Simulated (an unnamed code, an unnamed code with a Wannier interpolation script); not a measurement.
## From a coarse GW mesh to bands everywhere: SiO2 (P3_221)

Wanted: quasiparticle gap and band widths of SiO2 (P3_221) over the whole zone.

Calculated with the unnamed code; LDA, Wannier functions and G0W0, plane waves, PAW.

## (1) The structure

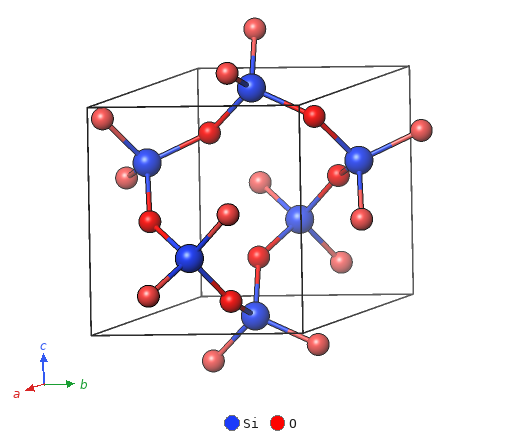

The starting structure, seen slightly off an axis (silicon blue, oxygen red). Some periodic images of atoms are drawn too.

The cell and positions come from the Crystallography Open Database and are kept as given unless a step says otherwise.

## (2) LDA bands

Levels along a band path, at the cheap level, show where the edges lie and whether the meshes to come will hold them.

This step: DFT, LDA, plane waves, PAW; PAW set soft_1.

Contents of input.yaml:

```yaml
crystal:
  lattice:
    - [4.91636, 0.0, 0.0]
    - [-2.45818, 4.25769265, 0.0]
    - [0.0, 0.0, 5.4084]
  atoms:
    - { symbol: Si, position: [0.46973, 0.0, 0.66666667] }
    - { symbol: Si, position: [0.0, 0.46973, 0.33333333] }
    - { symbol: Si, position: [0.53027, 0.53027, 0.0] }
    - { symbol: O, position: [0.41354, 0.26758, 0.78558] }
    - { symbol: O, position: [0.73242, 0.14596, 0.45224667] }
    - { symbol: O, position: [0.85404, 0.58646, 0.11891333] }
    - { symbol: O, position: [0.26758, 0.41354, 0.21442] }
    - { symbol: O, position: [0.14596, 0.73242, 0.54775333] }
    - { symbol: O, position: [0.58646, 0.85404, 0.88108667] }
kpoints:
  mp_grid: { grid: [6, 6, 4] }
  band_path:
    path:
      - [[0.0, 0.0, 0.0], [0.5, 0.0, 0.0], [0.33333333, 0.33333333, 0.0], [0.0, 0.0, 0.0], [0.0, 0.0, 0.5], [0.5, 0.0, 0.5], [0.33333333, 0.33333333, 0.5], [0.0, 0.0, 0.5]]
      - [[0.5, 0.0, 0.5], [0.5, 0.0, 0.0]]
      - [[0.33333333, 0.33333333, 0.5], [0.33333333, 0.33333333, 0.0]]
    npoints: 10
hamiltonian:
  xc: lda
  pseudopotentials: { kind: paw, paw: { folder: soft_1 }, xc_functional: pbe }
scf:
  occupations: { method: fermi_dirac, width: 0.02 }
  n_extra_bands: 60
output:
  eigenvalues: true
  fatbands: true
  write_density: true
  write_potential: true
  elf: true
  volumetric_format: npy
```

Launch:

```bash
> dft run input.yaml --threads 3 --pin off --max-ram 92160MiB --backend cuda --events-out ev --progress --plain --runs-dir out --devices 1 --max-vram 13GiB
```

Numbers of over 12 decimals in the logs are rounded to 6 here.

What it wrote:

```text
scf.n_extra_bands = 60 over 24 filled bands (N_el = 48.0): the run solves 84 bands
GPUs: using 1 of 1 available (devices: 1).
Engine: dft, x86_64-unknown-linux-gnu
Pseudopotentials: kind: paw
Pseudopotential: Si, paw, valence charge 4, recommended cutoff 420 eV (normal), soft_1/Si.paw
Pseudopotential: O, paw, valence charge 6, recommended cutoff 420 eV (normal), soft_1/O.paw
Functional definition: SPW92
  exchange = slater_x
  correlation = pw_c
device memory: the entry about to start is reckoned to put 3.4 GiB on a device that reports 48.5 GiB free (of which the cap on the GPU budget leaves the run 13.0 GiB)
GPU FFT provider: cuFFT
GPU libraries: cuBLAS 13.8.2, cuFFT 12.4.0, cuSOLVER 12.3.4
Crystal: 9 atoms, lattice volume = 113.211 Å³
Basis set: ecut = 420 eV, 2209 PW (Γ)
Bands: 84, of which v1, the nominal top of the filled ones, is band 24 counted from 1 (23 counted from 0)
Symmetry: 6 space group operations
Space group: P3221 (ITA 154), of the structure as read, at distance tolerance 4.8e-5 Å
k-points: 24 of 144 (time reversal used)
Non-local potential: Si, projectors of the file, l = 0: 2, l = 1: 2, l = 2: 1
Non-local potential: O, projectors of the file, l = 0: 2, l = 1: 2, l = 2: 1
PAW form: soft (Blöchl's): semilocal exchange-correlation on the pseudo side does not see the compensation charge
PAW frozen core: Si, regenerated for the run's functional, and the local potential with it (the file was generated under x = pbe(κ = 0.804, μ = 0.219515), c = pbe(β = 0.066725))
PAW frozen core: O, regenerated for the run's functional, and the local potential with it (the file was generated under x = pbe(κ = 0.804, μ = 0.219515), c = pbe(β = 0.066725))
PAW one-centre angular grid: Si, 110 points (default); XC on 64 Gauss nodes
PAW one-centre angular grid: O, 110 points (default); XC on 64 Gauss nodes
Initial density: superposition of atomic densities (chi_scale 0.1, normalization cell, long waves kept (reshape's long-wave potential 0.01 eV rms))
Initial wavefunctions: pseudopotential atomic-orbital guess
GPU buffer pool allocated for 51840 grid points (all kernels)
GPU transforms: local potential and band sums: pruned to the plane-wave sphere, on 36×36×40
Functional: x = slater, c = lda
SCF iter   1: F=—  HF=-5172.963453 eV  |F-HF|=—  |Δ(HF+E_count)|=         —  Δρ=1.26e-1  dr2=1.59e1  ethr=3.10e-3  ⟨swp⟩=5.8  Hψ=10377  notcnv=0  defer=862
preconditioner: auto → Resta (q_TF=auto, 2.365 Å⁻¹)  ε∞=1.6  [insulator: Δε(μ)=7.240 eV  Ē_g=30.305 eV  σ=0.020 eV  W_gap=1.00  n_scr=22 (ndim 8)  ℏωp=24.2 eV  f_vac=0.003  D(μ)=0.00/eV (n_scr^D=0)  ε∞_Penn≈1.6]
SCF iter   2: F=—  HF=-5168.944149 eV  |F-HF|=—  |Δ(HF+E_count)|=    4.02e0  Δρ=4.86e-2  dr2=2.65e0  ethr=3.10e-3  ⟨swp⟩=2.9  Hψ=3081  notcnv=0  defer=1248
SCF iter   3: F=—  HF=-5168.195905 eV  |F-HF|=—  |Δ(HF+E_count)|=   7.48e-1  Δρ=7.91e-3  dr2=6.44e-2  ethr=3.10e-3  ⟨swp⟩=2.1  Hψ=1395  notcnv=0  defer=1248
SCF iter   4: F=—  HF=-5168.186030 eV  |F-HF|=—  |Δ(HF+E_count)|=   9.87e-3  Δρ=8.42e-4  dr2=1.15e-3  ethr=1.34e-4  ⟨swp⟩=2.0  Hψ=2521  notcnv=0  defer=1248
SCF iter   5: F=—  HF=-5168.186338 eV  |F-HF|=—  |Δ(HF+E_count)|=   3.08e-4  Δρ=1.91e-4  dr2=2.59e-5  ethr=2.39e-6  ⟨swp⟩=2.0  Hψ=1260  notcnv=0  defer=1248
SCF iter   6: F=—  HF=-5168.186398 eV  |F-HF|=—  |Δ(HF+E_count)|=   6.00e-5  Δρ=2.98e-5  dr2=5.62e-7  ethr=5.39e-8  ⟨swp⟩=2.0  Hψ=1267  notcnv=0  defer=1248
SCF iter   7: F=-5168.186398 eV  HF=-5168.186398 eV  |F-HF|=7.67e-10  |Δ(HF+E_count)|=   6.19e-8  Δρ=3.74e-6  dr2=1.19e-8  ethr=2.08e-10  ⟨swp⟩=17.6  Hψ=18219  notcnv=0
SCF 1 converged in 7 iterations: F = -5168.186398 eV  dr2 = 1.19e-8
[...]
device memory: the entry about to start is reckoned to put 3.8 GiB on a device that reports 54.8 GiB free (of which the cap on the GPU budget leaves the run 13.0 GiB)
NSCF: frozen V_eff on 93 k-points
SCF converged after 7 iterations
Free energy (F): -5168.186398 eV
Harris-Foulkes:  -5168.186398 eV  (|F-HF|=7.67e-10)
Internal energy: -5168.186398 eV  (E = F + TS)
E sigma→0 (E₀):  -5168.186398 eV
Fermi energy:    5.057279 eV
--- Per-component energies (eV) ---
  E_band       = -221.043732
  E_kinetic    = 1160.856451
  E_local      = -2934.514252  (includes V_loc(G=0)·N_el)
  E_nonlocal   = 396.948491
  E_hartree    = 1064.740109
  E_xc         = -593.008445
  E_vxc        = -690.905280  (∫ρ·V_xc dr)
  E_paw        = -2373.750758  (= ΣΔE_a)
  E_vpaw       = -282.910877  (= ΣTr[D̂ρ^β])
  E_aug_tail   = 0.005126  (compensation charges beyond the density's cutoff)
  E_ewald      = -1890.297641
  E_core_change = 0.834521  (= ΣΔE_core)
  E_smearing   = -0.000000  (= −TS)
  E_closure    = 0.000000  (closes the sum)
  Σ components = -5168.186398   (vs F -5168.186398, Δ=0.00e0)
--- Band table (eV; the first three rows and the last of 24) ---
  k-point 0: bands = [... 20 lower, 1.1454, 1.4702, 1.8373, 1.8373, 7.9102, 11.1824, 11.1824, 11.6570, ... 56 higher]
  k-point 1: bands = [... 20 lower, 1.0662, 1.6248, 1.9357, 2.0665, 8.5095, 11.0488, 11.0905, 11.1364, ... 56 higher]
  k-point 2: bands = [... 20 lower, 0.9307, 1.9494, 1.9494, 2.0746, 9.8551, 9.8551, 10.8650, 11.6522, ... 56 higher]
  k-point 23: bands = [... 20 lower, 1.2169, 1.3898, 1.5678, 1.5678, 11.0401, 11.6430, 11.6430, 11.9941, ... 56 higher]
```

The job ended after 14 s (1 × NVIDIA H100 80GB HBM3 (shared by 6 runs) with 3 threads of AMD EPYC 7R13 (Zen 3), shared host; peak memory 0.99 GiB; 22 s of CPU time).

In the SCF lines HF is the Harris–Foulkes energy and dr2 the Hartree energy of the density residual, in eV; the loop may stop once dr2 is under the threshold and the program's other checks hold. Hψ counts applications of the Hamiltonian.

Numbers from this step:

* filled bands: 24
* gap: 5.746 eV
* valence top at: K
* conduction bottom at: Γ
* least direct gap: 6.050 eV

The gap is indirect, with the least direct gap 0.30 eV higher.

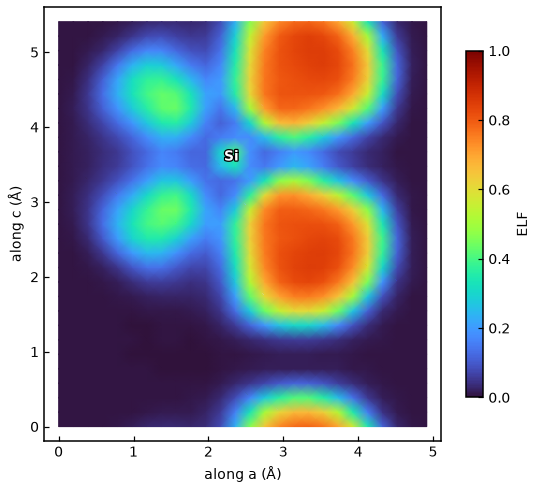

ELF in the ac plane at fractional y = 0.000, with atoms of Si within 0.2 Å of it. It is the smooth field of the valence electrons, not physical close to the nuclei.

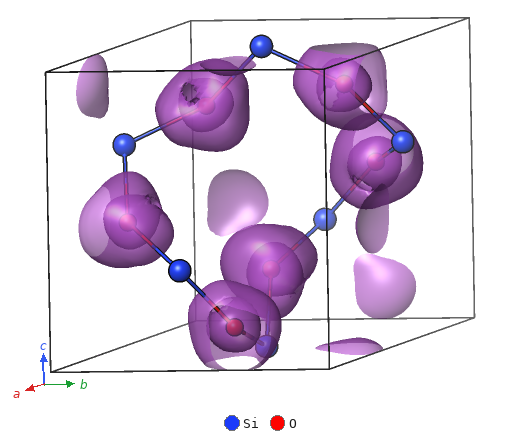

Surface of ELF = 0.78.

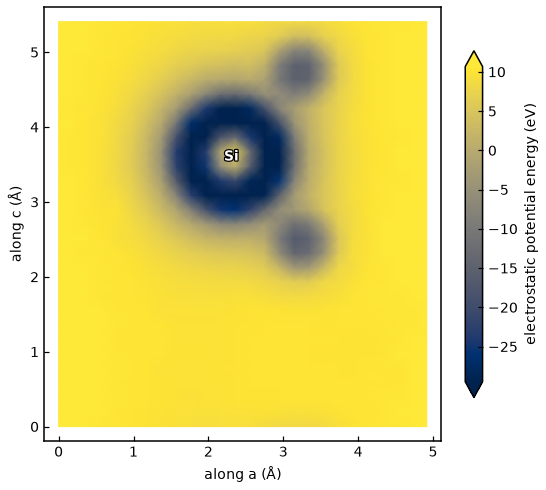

Electrostatic potential energy in the ac plane at fractional y = 0.000, with atoms of Si within 0.2 Å of it. With pseudopotentials it is smooth inside the atoms' cores, unlike the true potential.

## (3) Wannier functions (O:2p Si:3s Si:3p) on 12×12×8

Localised functions give a small Hamiltonian that interpolates between mesh points at no cost.

This step: maximally localised Wannier functions, LDA, plane waves, PAW; PAW set soft_1.

input.yaml, the sections that differ from step 2:

```yaml
kpoints:
  mp_grid: { grid: [6, 6, 4] }
scf:
  occupations: { method: fixed }
  n_extra_bands: 60
output:
  wannier:
    kmesh: [12, 12, 8]
    projections:
      - { species: O, l: p, shell: 2 }
      - { species: Si, l: s, shell: 3 }
      - { species: Si, l: p, shell: 3 }
    minimise: true
    write_hr: true
    seedname: w
    conv_tol: 1.0e-06
    max_iter: 20000
    stability_check: false
    disentanglement:
      window: [-7.37, 16.72]
      frozen_window: [-7.37, 10.91]
      conv_tol: 1.0e-08
# crystal, hamiltonian: as in step 2
```

What it wrote:

```text
[...]
GPUs: using 1 of 1 available (devices: 1).
[...]
GPU FFT provider: cuFFT
GPU libraries: cuBLAS 13.8.2, cuFFT 12.4.0, cuSOLVER 12.3.4
Crystal: 9 atoms, lattice volume = 113.211 Å³
Basis set: ecut = 420 eV, 2209 PW (Γ)
Bands: 84, of which v1, the nominal top of the filled ones, is band 24 counted from 1 (23 counted from 0)
Symmetry: 6 space group operations
[...]
k-points: 24 of 144 (time reversal used)
[...]
GPU buffer pool allocated for 51840 grid points (all kernels)
[...]
SCF iter   1: F=—  HF=-5172.963985 eV  |F-HF|=—  |Δ(HF+E_count)|=         —  Δρ=1.26e-1  dr2=1.59e1  ethr=3.10e-3  ⟨swp⟩=4.0  Hψ=7679  notcnv=0  defer=1346
[...]
SCF iter   8: F=-5168.186398 eV  HF=-5168.186398 eV  |F-HF|=5.67e-10  |Δ(HF+E_count)|=   1.69e-8  Δρ=1.10e-6  dr2=1.08e-9  ethr=1.23e-10  ⟨swp⟩=1.0  Hψ=3663  notcnv=0
SCF 1 converged in 8 iterations: F = -5168.186398 eV  dr2 = 1.08e-9
[...]
NSCF: frozen V_eff on 24 k-points, pencils in batches of 32, up to order 336
the band table was solved once the SCF had ended and its energy, with any forces and stress, was formed, with the checks that follow a solve (8181 applications of the Hamiltonian). They found nothing against the state; the energy, forces and stress were not computed again (output.eigenvalues in the input reference)
[...]
NSCF: frozen V_eff on 133 k-points
the Wannier pass solved 133 of the 1152 points of its mesh, and has the states at the others by symmetry: states obtained by the crystal's operations at points that were solved too leave a residual of 3.71e-13 eV (read by the count's bands and the next), within 5.56e-6 eV
SCF converged after 8 iterations
Free energy (F): -5168.186398 eV
[...]
Internal energy: -5168.186398 eV  (E = F + TS)
E sigma→0 (E₀):  -5168.186398 eV
Fermi energy:    2.163980 eV
[...]
--- Band table (eV; the first three rows and the last of 24) ---
  k-point 0: bands = [... 20 lower, 1.1454, 1.4702, 1.8373, 1.8373, 7.9102, 11.1825, 11.1825, 11.6570, ... 56 higher]
  k-point 1: bands = [... 20 lower, 1.0662, 1.6248, 1.9357, 2.0665, 8.5095, 11.0488, 11.0906, 11.1364, ... 56 higher]
  k-point 2: bands = [... 20 lower, 0.9307, 1.9494, 1.9494, 2.0746, 9.8552, 9.8552, 10.8651, 11.6522, ... 56 higher]
  k-point 23: bands = [... 20 lower, 1.2170, 1.3898, 1.5678, 1.5678, 11.0401, 11.6430, 11.6430, 11.9941, ... 56 higher]
Wannier search: line search 1 of at most 20000: gauge-dependent spread (as the search counts it) 21.3572453 Å², largest recent change 2.2e0 Å² against conv_tol 1.0e-6 Å², 0 stops escaped
[...]
```

Wall time 71 s (1 × NVIDIA H100 80GB HBM3 (shared by 6 runs) with 3 threads); peak memory 2.2 GiB.

Numbers from this step:

| Item | Value |
| --- | --- |
| gauge-invariant spread | 35.50 Å² |
| diagonal spread | 0.03159 Å² |
| off-diagonal spread | 2.253 Å² |
| total spread | 37.79 Å² |
| least projectability | 0.2239 |
| localisation steps | 664 |
| disentanglement steps | 548 |
| r.m.s. interpolation error | 9.26e-5 eV |
| r.m.s. error near the gap | 1.21e-4 eV |

Near the gap the model misses directly solved bands by 0.1 meV r.m.s. and by 2 meV at most in the window tested. This tests the starting bands, not the corrections carried with them.

Wannier functions, by row:

| function | x (Å) | y (Å) | z (Å) | spread (Å²) | nearest atom | distance (Å) |
| --- | --- | --- | --- | --- | --- | --- |
| 1 | 1.394 | 1.155 | 4.239 | 0.773 | O4 | 0.026 |
| 2 | 1.324 | 1.115 | 4.254 | 0.73 | O4 | 0.057 |
| 3 | 1.404 | 1.147 | 4.258 | 0.807 | O4 | 0.03 |
| 4 | 3.219 | 0.63 | 2.436 | 0.773 | O5 | 0.026 |
| 5 | 3.267 | 0.632 | 2.457 | 0.74 | O5 | 0.029 |
| 6 | 3.244 | 0.6 | 2.45 | 0.8 | O5 | 0.022 |
| 7 | 2.761 | 2.473 | 0.633 | 0.773 | O6 | 0.026 |
| 8 | 2.767 | 2.468 | 0.649 | 0.832 | O6 | 0.031 |
| 9 | 2.744 | 2.555 | 0.652 | 0.704 | O6 | 0.06 |
| 10 | 0.303 | 1.785 | 1.17 | 0.773 | O7 | 0.026 |
| 11 | 0.309 | 1.79 | 1.154 | 0.832 | O7 | 0.031 |
| 12 | 0.285 | 1.703 | 1.151 | 0.704 | O7 | 0.06 |
| 13 | -1.064 | 3.103 | 2.972 | 0.773 | O8 | 0.026 |
| 14 | -1.134 | 3.143 | 2.957 | 0.73 | O8 | 0.057 |
| 15 | -1.055 | 3.111 | 2.954 | 0.807 | O8 | 0.03 |
| 16 | 0.761 | 3.628 | 4.775 | 0.773 | O9 | 0.026 |
| 17 | 0.808 | 3.626 | 4.755 | 0.74 | O9 | 0.029 |
| 18 | 0.786 | 3.658 | 4.761 | 0.8 | O9 | 0.022 |
| 19 | 1.653 | -0.453 | 4.414 | 2.024 | Si1 | 1.135 |
| 20 | -0.435 | 1.658 | 2.611 | 2.024 | Si2 | 1.135 |
| 21 | 2.024 | 2.6 | -0.809 | 2.024 | Si3 | 1.135 |
| 22 | 1.653 | 0.453 | 2.797 | 2.024 | Si1 | 1.135 |
| 23 | 2.989 | -0.882 | 3.134 | 1.963 | Si1 | 1.209 |
| 24 | 2.989 | 0.882 | 4.077 | 1.963 | Si1 | 1.209 |
| 25 | -1.219 | 1.205 | 0.994 | 2.025 | Si2 | 1.135 |
| 26 | -2.258 | 2.147 | 2.274 | 1.963 | Si2 | 1.209 |
| 27 | -0.731 | 3.029 | 1.332 | 1.963 | Si2 | 1.209 |
| 28 | 1.24 | 3.052 | 0.809 | 2.025 | Si3 | 1.135 |
| 29 | 0.2 | 2.11 | -0.471 | 1.963 | Si3 | 1.209 |
| 30 | 1.728 | 1.229 | 0.471 | 1.963 | Si3 | 1.209 |

Frozen up to 8.75 eV; above it the model need not follow the bands. The electronic bands at the labelled points (eV, zero at the valence-band top):

| point | band 21 | band 22 | band 23 | band 24 | band 25 | band 26 | band 27 | band 28 |
| --- | --- | --- | --- | --- | --- | --- | --- | --- |
| Γ | -1.02 | -0.69 | -0.33 | -0.33 | 5.75 | 9.02 | 9.02 | 9.49 |
| M | -1.05 | -0.79 | -0.27 | -0.04 | 8.01 | 8.73 | 9.43 | 9.49 |
| K | -1.24 | -0.44 | -0.44 | 0.00 | 8.66 | 8.66 | 9.16 | 10.10 |
| Γ | -1.02 | -0.69 | -0.33 | -0.33 | 5.75 | 9.02 | 9.02 | 9.49 |
| A | -1.23 | -0.21 | -0.21 | -0.09 | 7.69 | 7.69 | 8.70 | 9.49 |
| L | -0.90 | -0.85 | -0.61 | -0.19 | 8.76 | 9.25 | 9.34 | 9.50 |
| H | -0.95 | -0.77 | -0.60 | -0.60 | 8.88 | 9.49 | 9.49 | 9.91 |
| A | -1.23 | -0.21 | -0.21 | -0.09 | 7.69 | 7.69 | 8.70 | 9.49 |
| jump to L | -0.90 | -0.85 | -0.61 | -0.19 | 8.76 | 9.25 | 9.34 | 9.50 |
| M | -1.05 | -0.79 | -0.27 | -0.04 | 8.01 | 8.73 | 9.43 | 9.49 |
| jump to H | -0.95 | -0.77 | -0.60 | -0.60 | 8.88 | 9.49 | 9.49 | 9.91 |
| K | -1.24 | -0.44 | -0.44 | 0.00 | 8.66 | 8.66 | 9.16 | 10.10 |

The same for Kohn-Sham, solved directly:

| point | band 21 | band 22 | band 23 | band 24 | band 25 | band 26 | band 27 | band 28 |
| --- | --- | --- | --- | --- | --- | --- | --- | --- |
| Γ | -1.02 | -0.69 | -0.33 | -0.33 | 5.75 | 9.02 | 9.02 | 9.49 |
| M | -1.05 | -0.79 | -0.27 | -0.04 | 8.01 | 8.73 | 9.43 | 9.46 |
| K | -1.24 | -0.44 | -0.44 | 0.00 | 8.66 | 8.66 | 9.15 | 10.10 |
| Γ | -1.02 | -0.69 | -0.33 | -0.33 | 5.75 | 9.02 | 9.02 | 9.49 |
| A | -1.23 | -0.21 | -0.21 | -0.09 | 7.69 | 7.69 | 8.70 | 9.49 |
| L | -0.90 | -0.85 | -0.61 | -0.19 | 8.76 | 9.19 | 9.34 | 9.48 |
| H | -0.95 | -0.77 | -0.60 | -0.60 | 8.88 | 9.48 | 9.48 | 9.83 |
| A | -1.23 | -0.21 | -0.21 | -0.09 | 7.69 | 7.69 | 8.70 | 9.49 |
| L | -0.90 | -0.85 | -0.61 | -0.19 | 8.76 | 9.19 | 9.34 | 9.48 |
| M | -1.05 | -0.79 | -0.27 | -0.04 | 8.01 | 8.73 | 9.43 | 9.46 |
| H | -0.95 | -0.77 | -0.60 | -0.60 | 8.88 | 9.48 | 9.48 | 9.83 |
| K | -1.24 | -0.44 | -0.44 | 0.00 | 8.66 | 8.66 | 9.15 | 10.10 |

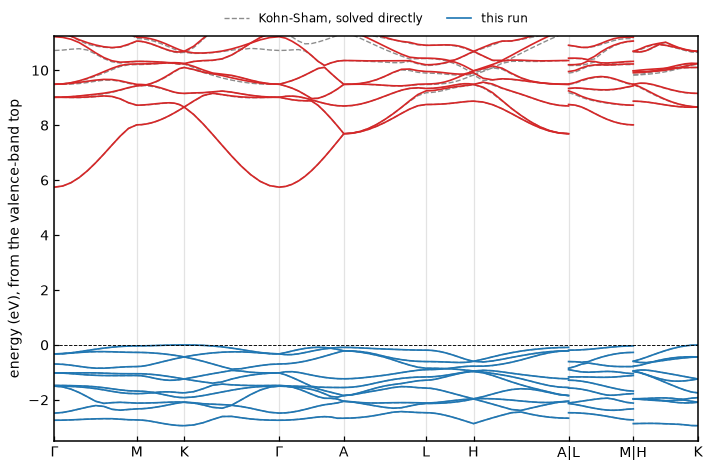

Electronic bands along the path; lines of filled and empty bands in two colours; dashed: Kohn-Sham, solved directly.

(Part 1 of 2 ends here.)

[Paths, hosts, dates, memory and timing lines, banners, echoed tables and standing remarks are left out of the program output.]

[Logs are printed without paths, hosts, clocks, repeated set-up lines and the standing remarks that a program may print on its own settings, such as how far it seeks lower states.]

[Runs of the session that timed out or met a known fault of the program may be left out.]

[Hosts, paths, dates, database ids (printed as entryN), source tags and the programs' standing remarks are cut or masked in the printed files.]
